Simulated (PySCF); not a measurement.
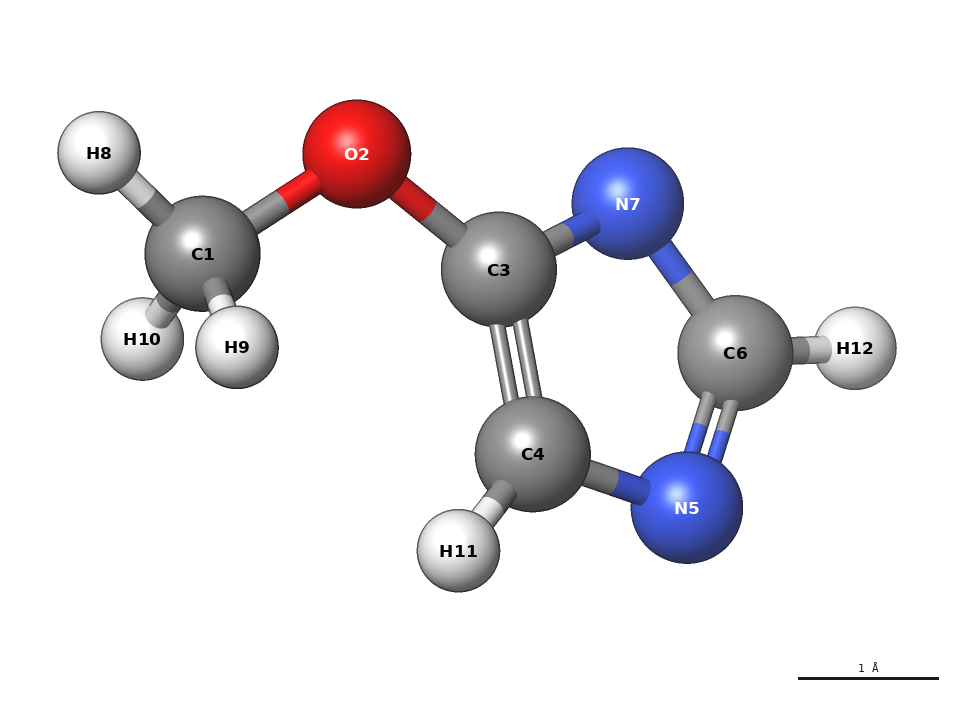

Atoms carry their numbers in the input. Charge −1, singlet. Geometry: an image of a reaction path computed with GFN2-xTB, not a minimum.

Give these bond angles: C1–O2–C3, O2–C1–H8, O2–C1–H9, O2–C1–H10, O2–C3–C4, O2–C3–N7, C3–N7–C6, C4–C3–N7, C4–N5–C6, N5–C6–N7, N5–C6–H12, N7–C6–H12.

| angle | degrees |
| --- | --- |
| C1–O2–C3 | 112.6 |
| O2–C1–H8 | 107.4 |
| O2–C1–H9 | 111.9 |
| O2–C1–H10 | 111.7 |
| O2–C3–C4 | 129.0 |
| O2–C3–N7 | 120.9 |
| C3–N7–C6 | 102.2 |
| C4–C3–N7 | 110.1 |
| C4–N5–C6 | 103.0 |
| N5–C6–N7 | 116.4 |
| N5–C6–H12 | 121.9 |
| N7–C6–H12 | 121.7 |

Cost: the PBE0/pcSseg-1 NMR shielding run behind this (12 atoms in its input) needed 11 s on one thread of Arm Neoverse V2, with a peak memory of 0.77 GiB. The host was shared with other jobs, which can slow a run.
